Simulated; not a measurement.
**C: geometry relaxation (part 1 of 2)**

C (P1, 4 atoms in the cell), computed with DFT PBE, scalar-relativistic, plane waves, PAW.

The structure was made by a generator, so it may or may not be a known phase. The run did not end well. Figures and captions count atoms from 1; the log counts them from 0 in places.

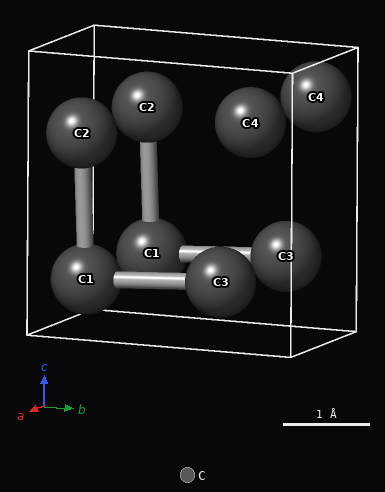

Figure 1. The structure as given in the input (ball-and-stick view of the cell of the calculation, seen slightly off an axis; atoms are numbered from 1 in the order of the input). An atom can appear more than once, as a periodic image.

Input
```yaml
crystal:
  lattice:
    - [0.0033695299, -0.017376662, 2.0764823753]
    - [3.3369674497, -0.0336889939, 0.0055388484]
    - [-0.0336889939, 3.3682554499, -0.0285638355]
  atoms:
    - { symbol: C, position: [-0.0571845071, 0.2091033231, 0.2085080757] }
    - { symbol: C, position: [0.0452730687, 0.2138904657, 0.7325435784] }
    - { symbol: C, position: [0.0089941147, 0.7345434527, 0.2446793953] }
    - { symbol: C, position: [0.0029173237, 0.8424627585, 0.8142689506] }
basis:
  ecutwfc: 420
kpoints:
  mp_grid: { grid: [10, 6, 6] }
hamiltonian:
  xc: pbe
scf:
  occupations: { method: gaussian, width: 0.2 }
  lower_state_search: "off"
output:
  forces: true
  stress: true
  eigenvalues: true
relax:
  adjacent_minimum: "off"
  f_tol: 0.025
  max_steps: 60
  cell: { stress_tol: 0.25 }
```

Run as:
```bash
dft run input.yaml --threads 1 --pin off --max-ram 2560MiB --backend cpu --events-out ev --progress --plain --runs-dir out
```

Log
```
Engine: dft, x86_64-unknown-linux-gnu
Pseudopotentials: kind: paw
Pseudopotential: C, paw, valence charge 4, recommended cutoff 420 eV (normal), C.paw
Functional definition: PBE
  parameter kappa = 0.804
  parameter beta = 0.06672455060314922
  exchange = pbe_x(kappa = kappa, mu = beta*pi^2/3)
  correlation = pbe_c(beta = beta)
Crystal: 4 atoms, lattice volume = 23.335 Å³
Basis set: ecut = 420 eV, 467 PW (Γ), exchange–correlation on 30×48×48 points (8 copies of the dense FFT grid, shifted against one another)
Bands: 12, of which v1, the nominal top of the filled ones, is band 8 counted from 1 (7 counted from 0)
Symmetry: 1 space group operations
Space group: P1 (ITA 1), of the structure as read, at distance tolerance 2.9e-5 Å
k-points: 184 of 360 (time reversal used)
Non-local potential: C, projectors of the file, l = 0: 2, l = 1: 2, l = 2: 1
PAW form: soft (Blöchl's): semilocal exchange-correlation on the pseudo side does not see the compensation charge
PAW one-centre angular grid: C, 110 points (default); XC on 64 Gauss nodes
Initial density: superposition of atomic densities (neutral atoms: chi_scale 0, normalization atom), corrected by the library's trained network
Initial wavefunctions: pseudopotential atomic-orbital guess
Functional: x = pbe(κ = 0.804, μ = 0.2195149727645171), c = pbe(β = 0.06672455060314922)
SCF iter   1: F=—  HF=-991.146181 eV  |F-HF|=—  |Δ(HF+E_count)|=         —  Δρ=1.81e-2  dr2=6.71e-2  ethr=1.77e-3  ⟨swp⟩=5.3  Hψ=12268  notcnv=0
preconditioner: auto → none  [metal: Δε(μ)=0.004 eV  Ē_g=13.011 eV  σ=0.200 eV  W_gap=0.01  n_scr=4 (ndim 8)  ℏωp=30.7 eV  f_vac=0.000  D(μ)=0.96/eV (n_scr^D=8)  sad-step TF]
SCF iter   2: F=—  HF=-991.138390 eV  |F-HF|=—  |Δ(HF+E_count)|=   7.79e-3  Δρ=1.04e-2  dr2=2.45e-2  ethr=4.20e-4  ⟨swp⟩=1.0  Hψ=3680  notcnv=0
SCF iter   3: F=—  HF=-991.133109 eV  |F-HF|=—  |Δ(HF+E_count)|=   5.28e-3  Δρ=8.52e-4  dr2=1.04e-4  ethr=1.53e-4  ⟨swp⟩=2.6  Hψ=3598  notcnv=0
SCF iter   4: F=—  HF=-991.133155 eV  |F-HF|=—  |Δ(HF+E_count)|=   4.55e-5  Δρ=2.76e-4  dr2=1.60e-5  ethr=6.51e-7  ⟨swp⟩=2.0  Hψ=3525  notcnv=0
SCF iter   5: F=—  HF=-991.133169 eV  |F-HF|=—  |Δ(HF+E_count)|=   1.42e-5  Δρ=6.44e-5  dr2=7.76e-7  ethr=1.00e-7  ⟨swp⟩=2.1  Hψ=3262  notcnv=0
SCF iter   6: F=-991.133169 eV  HF=-991.133169 eV  |F-HF|=1.15e-8  |Δ(HF+E_count)|=   6.11e-8  Δρ=1.45e-5  dr2=3.77e-8  ethr=6.25e-10  ⟨swp⟩=6.7  Hψ=11154  notcnv=0
SCF 1 converged in 6 iterations: F = -991.133169 eV  dr2 = 3.77e-8
  greatest PAW one-centre occupation: 0.714 electrons in one spin orbital (limit 2), on the C atom at site 3 (counted from 0), in its partial waves of l = 0
relax step   1: F+E_penalty+E_count = -991.13316885 eV  Δ(F+E_penalty+E_count) = +0.000e0 eV  max|allowed force component| = 9.339e0 eV/Å  Δτ_max = 0.0000 Å  P = +48.751 GPa  Ω = 23.335 Å³  (6 SCF iters, dr2 threshold 1.00e-7 eV, accepted)
Crystal: 4 atoms, lattice volume = 24.652 Å³
Basis set: ecut = 420 eV, 483 PW (Γ), exchange–correlation on 30×48×48 points (8 copies of the dense FFT grid, shifted against one another)
Initial density: handed on by an earlier stage of this run
Initial wavefunctions: those handed on with the density
iter 1 solved again at ethr=8.88e-4 eV; its pass at ethr=3.10e-3 eV (dr2=1.42e-1 eV) is discarded
SCF iter   1: F=—  HF=-992.352103 eV  |F-HF|=—  |Δ(HF+E_count)|=         —  Δρ=2.69e-2  dr2=1.40e-1  ethr=8.88e-4  ⟨swp⟩=1.0  Hψ=20323  notcnv=0
preconditioner: auto → none  [metal: Δε(μ)=0.049 eV  Ē_g=12.447 eV  σ=0.200 eV  W_gap=0.14  n_scr=4 (ndim 8)  ℏωp=29.9 eV  f_vac=0.000  D(μ)=0.90/eV (n_scr^D=4)]
SCF iter   2: F=—  HF=-992.310594 eV  |F-HF|=—  |Δ(HF+E_count)|=   4.15e-2  Δρ=1.00e-2  dr2=1.46e-2  ethr=8.76e-4  ⟨swp⟩=2.6  Hψ=3592  notcnv=0
SCF iter   3: F=—  HF=-992.307751 eV  |F-HF|=—  |Δ(HF+E_count)|=   2.84e-3  Δρ=2.33e-3  dr2=8.89e-4  ethr=9.12e-5  ⟨swp⟩=2.5  Hψ=3773  notcnv=0
SCF iter   4: F=—  HF=-992.307625 eV  |F-HF|=—  |Δ(HF+E_count)|=   1.26e-4  Δρ=6.30e-4  dr2=3.25e-5  ethr=5.56e-6  ⟨swp⟩=2.0  Hψ=3344  notcnv=0
SCF iter   5: F=—  HF=-992.307655 eV  |F-HF|=—  |Δ(HF+E_count)|=   2.98e-5  Δρ=1.20e-4  dr2=1.13e-6  ethr=2.03e-7  ⟨swp⟩=2.2  Hψ=3737  notcnv=0
SCF iter   6: F=-992.307656 eV  HF=-992.307656 eV  |F-HF|=1.49e-8  |Δ(HF+E_count)|=   9.51e-7  Δρ=1.87e-5  dr2=3.44e-8  ethr=2.50e-9  ⟨swp⟩=5.7  Hψ=10640  notcnv=0
SCF 2 converged in 6 iterations: F = -992.307656 eV  dr2 = 3.44e-8
  greatest PAW one-centre occupation: 0.698 electrons in one spin orbital (limit 2), on the C atom at site 3 (counted from 0), in its partial waves of l = 0
relax step   2: F+E_penalty+E_count = -992.30765582 eV  Δ(F+E_penalty+E_count) = -1.174e0 eV  max|allowed force component| = 4.754e0 eV/Å  Δτ_max = 0.0774 Å  P = +15.954 GPa  Ω = 24.652 Å³  energy of the carried Pulay correction = -7.225e-3 eV  (6 SCF iters, dr2 threshold 4.00e-7 eV, accepted)
[... from here on the SCF iterations and repeated set-up lines of each step are left out, up to the last step ...]
SCF 3 converged in 6 iterations: F = -993.051354 eV  dr2 = 8.21e-8
relax step   3: F+E_penalty+E_count = -993.05135427 eV  Δ(F+E_penalty+E_count) = -7.437e-1 eV  max|allowed force component| = 1.390e0 eV/Å  Δτ_max = 0.1326 Å  P = -4.752 GPa  Ω = 24.810 Å³  energy of the carried Pulay correction = -8.069e-3 eV  (6 SCF iters, dr2 threshold 4.00e-7 eV, accepted)
SCF 4 converged in 6 iterations: F = -993.687707 eV  dr2 = 2.21e-7
relax step   4: F+E_penalty+E_count = -993.68770745 eV  Δ(F+E_penalty+E_count) = -6.364e-1 eV  max|allowed force component| = 4.230e0 eV/Å  Δτ_max = 0.1159 Å  P = -2.477 GPa  Ω = 24.049 Å³  energy of the carried Pulay correction = -3.968e-3 eV  (6 SCF iters, dr2 threshold 4.00e-7 eV, accepted)
SCF 5 converged in 6 iterations: F = -995.104715 eV  dr2 = 5.48e-8
relax step   5: F+E_penalty+E_count = -995.10471511 eV  Δ(F+E_penalty+E_count) = -1.417e0 eV  max|allowed force component| = 5.691e0 eV/Å  Δτ_max = 0.0720 Å  P = -5.721 GPa  Ω = 24.299 Å³  energy of the carried Pulay correction = -5.330e-3 eV  (6 SCF iters, dr2 threshold 4.00e-7 eV, accepted)
SCF 6 converged in 6 iterations: F = -996.936004 eV  dr2 = 1.75e-8
relax step   6: F+E_penalty+E_count = -996.93600361 eV  Δ(F+E_penalty+E_count) = -1.831e0 eV  max|allowed force component| = 3.482e0 eV/Å  Δτ_max = 0.0861 Å  P = -1.297 GPa  Ω = 24.270 Å³  energy of the carried Pulay correction = -5.171e-3 eV  (6 SCF iters, dr2 threshold 4.00e-7 eV, accepted)
SCF 7 converged in 6 iterations: F = -998.330954 eV  dr2 = 1.84e-8
relax step   7: F+E_penalty+E_count = -998.33095420 eV  Δ(F+E_penalty+E_count) = -1.395e0 eV  max|allowed force component| = 1.512e0 eV/Å  Δτ_max = 0.0725 Å  P = +10.189 GPa  Ω = 24.041 Å³  energy of the carried Pulay correction = -3.922e-3 eV  (6 SCF iters, dr2 threshold 4.00e-7 eV, accepted)
SCF 8 converged in 6 iterations: F = -999.771719 eV  dr2 = 4.46e-9
relax step   8: F+E_penalty+E_count = -999.77171922 eV  Δ(F+E_penalty+E_count) = -1.441e0 eV  max|allowed force component| = 2.152e0 eV/Å  Δτ_max = 0.0213 Å  P = +19.338 GPa  Ω = 23.921 Å³  energy of the carried Pulay correction = -3.267e-3 eV  (6 SCF iters, dr2 threshold 4.00e-7 eV, accepted)
SCF 9 converged in 6 iterations: F = -1000.933943 eV  dr2 = 2.93e-9
relax step   9: F+E_penalty+E_count = -1000.93394310 eV  Δ(F+E_penalty+E_count) = -1.162e0 eV  max|allowed force component| = 3.003e-1 eV/Å  Δτ_max = 0.0125 Å  P = +31.025 GPa  Ω = 23.937 Å³  energy of the carried Pulay correction = -3.352e-3 eV  (6 SCF iters, dr2 threshold 4.00e-7 eV, accepted)
SCF 10 converged in 6 iterations: F = -1001.439738 eV  dr2 = 8.45e-10
relax step  10: F+E_penalty+E_count = -1001.43973842 eV  Δ(F+E_penalty+E_count) = -5.058e-1 eV  max|allowed force component| = 2.541e-1 eV/Å  Δτ_max = 0.0042 Å  P = +23.491 GPa  Ω = 24.868 Å³  energy of the carried Pulay correction = -8.375e-3 eV  (6 SCF iters, dr2 threshold 4.00e-7 eV, accepted)
SCF 11 converged in 6 iterations: F = -1001.787179 eV  dr2 = 5.54e-10
relax step  11: F+E_penalty+E_count = -1001.78717941 eV  Δ(F+E_penalty+E_count) = -3.474e-1 eV  max|allowed force component| = 1.374e-1 eV/Å  Δτ_max = 0.0058 Å  P = +11.851 GPa  Ω = 26.115 Å³  energy of the carried Pulay correction = -1.480e-2 eV  (6 SCF iters, dr2 threshold 4.00e-7 eV, accepted)
SCF 12 converged in 6 iterations: F = -1002.050220 eV  dr2 = 4.14e-10
relax step  12: F+E_penalty+E_count = -1002.05021961 eV  Δ(F+E_penalty+E_count) = -2.630e-1 eV  max|allowed force component| = 2.521e-1 eV/Å  Δτ_max = 0.0037 Å  P = +5.404 GPa  Ω = 27.169 Å³  energy of the carried Pulay correction = -2.000e-2 eV  (6 SCF iters, dr2 threshold 4.00e-7 eV, accepted)
SCF 13 converged in 6 iterations: F = -1002.210966 eV  dr2 = 3.21e-10
relax step  13: F+E_penalty+E_count = -1002.21096575 eV  Δ(F+E_penalty+E_count) = -1.607e-1 eV  max|allowed force component| = 2.440e-1 eV/Å  Δτ_max = 0.0036 Å  P = +4.042 GPa  Ω = 28.028 Å³  energy of the carried Pulay correction = -2.407e-2 eV  (6 SCF iters, dr2 threshold 4.00e-7 eV, accepted)
SCF 14 converged in 6 iterations: F = -1002.271826 eV  dr2 = 4.59e-10
relax step  14: F+E_penalty+E_count = -1002.27182598 eV  Δ(F+E_penalty+E_count) = -6.086e-2 eV  max|allowed force component| = 1.230e-1 eV/Å  Δτ_max = 0.0027 Å  P = +0.294 GPa  Ω = 29.006 Å³  energy of the carried Pulay correction = -2.855e-2 eV  (6 SCF iters, dr2 threshold 4.00e-7 eV, accepted)
SCF 15 converged in 6 iterations: F = -1002.272021 eV  dr2 = 9.97e-12
relax step  15: F+E_penalty+E_count = -1002.27202096 eV  Δ(F+E_penalty+E_count) = -1.950e-4 eV  max|allowed force component| = 5.345e-2 eV/Å  Δτ_max = 0.0014 Å  P = +0.046 GPa  Ω = 29.072 Å³  energy of the carried Pulay correction = -2.884e-2 eV  (6 SCF iters, dr2 threshold 4.00e-7 eV, accepted)
SCF 16 converged in 6 iterations: F = -1002.272113 eV  dr2 = 6.35e-13
relax step  16: F+E_penalty+E_count = -1002.27211349 eV  Δ(F+E_penalty+E_count) = -9.253e-5 eV  max|allowed force component| = 1.890e-2 eV/Å  Δτ_max = 0.0007 Å  P = +0.005 GPa  Ω = 29.071 Å³  energy of the carried Pulay correction = -2.884e-2 eV  (6 SCF iters, dr2 threshold 3.58e-7 eV, accepted)
SCF 17 converged in 6 iterations: F = -1003.063725 eV  dr2 = 1.27e-11
relax step  17: F+E_penalty+E_count = -1003.06372525 eV  Δ(F+E_penalty+E_count) = -7.916e-1 eV  max|allowed force component| = 2.816e-1 eV/Å  Δτ_max = 0.0000 Å  P = +16.484 GPa  Ω = 29.071 Å³  stress off target by 3.14e1 GPa  SCF on the basis re-selected at this cell (its energy is not comparable with the rows above)  (6 SCF iters)
SCF 18 converged in 6 iterations: F = -1003.254454 eV  dr2 = 7.19e-10
relax step  18: F+E_penalty+E_count = -1003.25445422 eV  Δ(F+E_penalty+E_count) = -1.907e-1 eV  max|allowed force component| = 1.298e-1 eV/Å  Δτ_max = 0.0015 Å  P = +12.359 GPa  Ω = 30.227 Å³  energy of the carried Pulay correction = -6.197e-3 eV  (6 SCF iters, dr2 threshold 4.00e-7 eV, accepted)
SCF 19 converged in 6 iterations: F = -1003.391798 eV  dr2 = 7.04e-10
relax step  19: F+E_penalty+E_count = -1003.39179805 eV  Δ(F+E_penalty+E_count) = -1.373e-1 eV  max|allowed force component| = 2.571e-2 eV/Å  Δτ_max = 0.0014 Å  P = +7.432 GPa  Ω = 31.465 Å³  energy of the carried Pulay correction = -1.443e-2 eV  (6 SCF iters, dr2 threshold 4.00e-7 eV, accepted)
SCF 20 converged in 6 iterations: F = -1003.477829 eV  dr2 = 1.09e-10
relax step  20: F+E_penalty+E_count = -1003.47782906 eV  Δ(F+E_penalty+E_count) = -8.603e-2 eV  max|allowed force component| = 2.337e-2 eV/Å  Δτ_max = 0.0003 Å  P = +3.963 GPa  Ω = 32.655 Å³  energy of the carried Pulay correction = -2.433e-2 eV  (6 SCF iters, dr2 threshold 4.00e-7 eV, accepted)
SCF 21 converged in 5 iterations: F = -1003.523618 eV  dr2 = 4.72e-8
relax step  21: F+E_penalty+E_count = -1003.52361791 eV  Δ(F+E_penalty+E_count) = -4.579e-2 eV  max|allowed force component| = 1.208e-2 eV/Å  Δτ_max = 0.0003 Å  P = +1.793 GPa  Ω = 33.765 Å³  energy of the carried Pulay correction = -3.508e-2 eV  (5 SCF iters, dr2 threshold 4.00e-7 eV, accepted)
SCF 22 converged in 5 iterations: F = -1003.533476 eV  dr2 = 1.54e-7
relax step  22: F+E_penalty+E_count = -1003.53347629 eV  Δ(F+E_penalty+E_count) = -9.858e-3 eV  max|allowed force component| = 3.508e-1 eV/Å  Δτ_max = 0.0026 Å  P = +1.149 GPa  Ω = 34.781 Å³  energy of the carried Pulay correction = -4.475e-2 eV  (5 SCF iters, dr2 threshold 4.00e-7 eV, accepted)
Crystal: 4 atoms, lattice volume = 35.022 Å³
iter 1 solved again at ethr=8.46e-6 eV; its pass at ethr=3.10e-3 eV (dr2=1.35e-3 eV) is discarded
SCF iter   1: F=—  HF=-1003.535213 eV  |F-HF|=—  |Δ(HF+E_count)|=         —  Δρ=1.91e-3  dr2=1.25e-3  ethr=8.46e-6  ⟨swp⟩=2.5  Hψ=16424  notcnv=0
preconditioner: auto → none  [insulator: Δε(μ)=0.298 eV  Ē_g=15.657 eV  σ=0.200 eV  W_gap=0.71  n_scr=6 (ndim 8)  ℏωp=25.1 eV  f_vac=0.019  D(μ)=0.09/eV (n_scr^D=0)  ε∞_Penn≈3.6]
SCF iter   2: F=—  HF=-1003.534713 eV  |F-HF|=—  |Δ(HF+E_count)|=   5.00e-4  Δρ=6.03e-4  dr2=1.00e-4  ethr=7.84e-6  ⟨swp⟩=2.6  Hψ=3619  notcnv=0
SCF iter   3: F=—  HF=-1003.534274 eV  |F-HF|=—  |Δ(HF+E_count)|=   4.39e-4  Δρ=9.87e-5  dr2=1.23e-6  ethr=6.28e-7  ⟨swp⟩=2.0  Hψ=3525  notcnv=0
SCF iter   4: F=—  HF=-1003.534275 eV  |F-HF|=—  |Δ(HF+E_count)|=   1.33e-6  Δρ=4.15e-5  dr2=1.14e-6  ethr=2.50e-9  ⟨swp⟩=6.9  Hψ=12421  notcnv=0
SCF iter   5: F=-1003.534275 eV  HF=-1003.534275 eV  |F-HF|=6.74e-9  |Δ(HF+E_count)|=   2.74e-7  Δρ=7.63e-6  dr2=2.17e-8  ethr=2.50e-9  ⟨swp⟩=3.2  Hψ=8928  notcnv=0
SCF 23 converged in 5 iterations: F = -1003.534275 eV  dr2 = 2.17e-8
  greatest PAW one-centre occupation: 0.672 electrons in one spin orbital (limit 2), on the C atom at site 2 (counted from 0), in its partial waves of l = 0
relax step  23: F+E_penalty+E_count = -1003.53427509 eV  Δ(F+E_penalty+E_count) = -7.988e-4 eV  max|allowed force component| = 9.765e-2 eV/Å  Δτ_max = 0.0017 Å  P = -0.231 GPa  Ω = 35.022 Å³  energy of the carried Pulay correction = -4.686e-2 eV  (5 SCF iters, dr2 threshold 4.00e-7 eV, accepted)
```

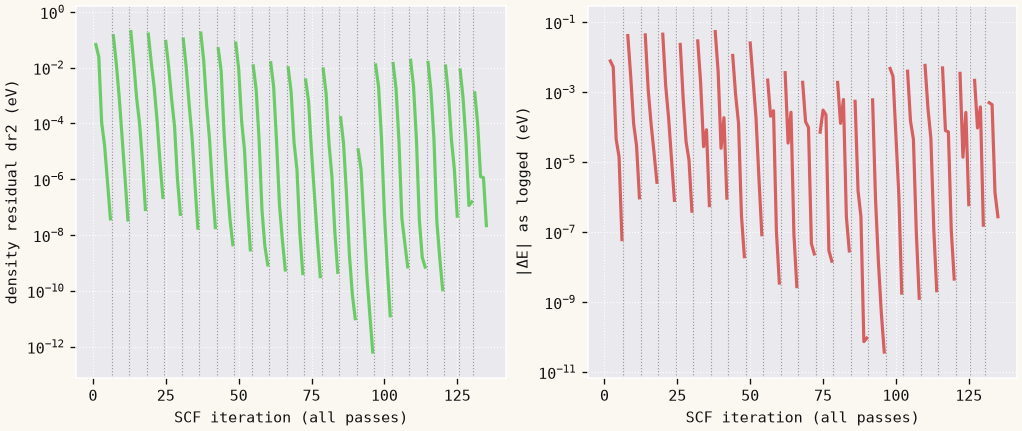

Figure 2. Convergence of the self-consistent field: density residual dr2 and size of the energy change against the SCF iteration. The dotted lines part the SCF passes of the relaxation: geometry steps, rejected trials and re-solves on a re-selected basis. The 23 passes take 5 to 6 iterations each, 135 in all.

Timing: the PBE cell relaxation behind this (4 atoms in its input) was stopped at its time limit after 6 min of wall time on one thread of Intel Xeon at 2.5 GHz (Skylake/Cascade Lake), with a peak memory of 0.39 GiB. The host was shared, so the time is rough. The program was a development build.
